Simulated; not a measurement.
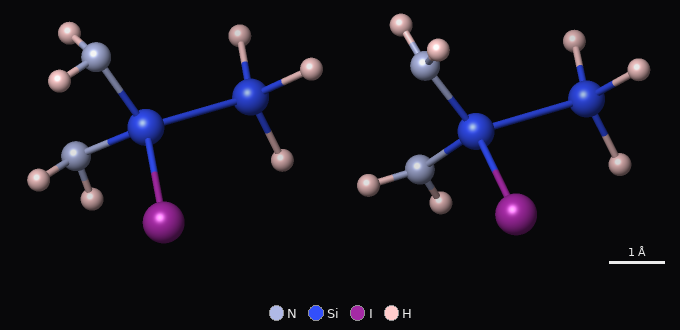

Two geometries of Si2N2H7I, drawn at one scale. One is the start of a relaxation, the other its converged end. The picture is a ball-and-stick view, seen at a tilt.

These are results of RKS PBE0-D4/def2-SVP, not measurements. (no spin polarisation; force threshold 0.015 eV/Å; at most 40 steps)

Which of the two is the end point?

Answer. The right one is the relaxed one. The run was meant to prepare an end point of a later path (inversion) calculation, from a guessed geometry; whether the relaxed structure still is that end point isn't judged here. The energy falls by 20.4 kcal/mol in 15 accepted moves (18 points after the start). The largest force component goes from 2.2 to 0.0073 eV/Å. The line search rejected the trial steps at points 6, 10, 13 of the run, counted from 0. An H atom moves most after the best rigid fit: 1.00 Å. Largest moves by element: H 1.00 Å, I 0.33 Å, N 0.31 Å, Si 0.19 Å. Among the contacts that change: Si–Si 2.246 → 2.346 Å, I–Si 2.421 → 2.502 Å, H–N 0.976 → 1.013 Å, H–Si 1.534 → 1.499 Å. Bond angles that change, for instance: Si–N–H 103.4° → 119.6°, Si–N–H 104.4° → 118.9°, Si–N–H 106.4° → 120.7°.

Time and hardware: the PBE0-D4/def2-SVP relaxation behind this (12 atoms in its input) needed 73 s on 2 threads of Intel Xeon Platinum 8488C (Sapphire Rapids), with a peak memory of 0.36 GiB. Command: `dft run input.yaml --threads 2 --pin off --max-ram 3072MiB --backend cpu --events-out ev --progress --plain --runs-dir out`. The host was shared, so the time is rough. The program was a development build.
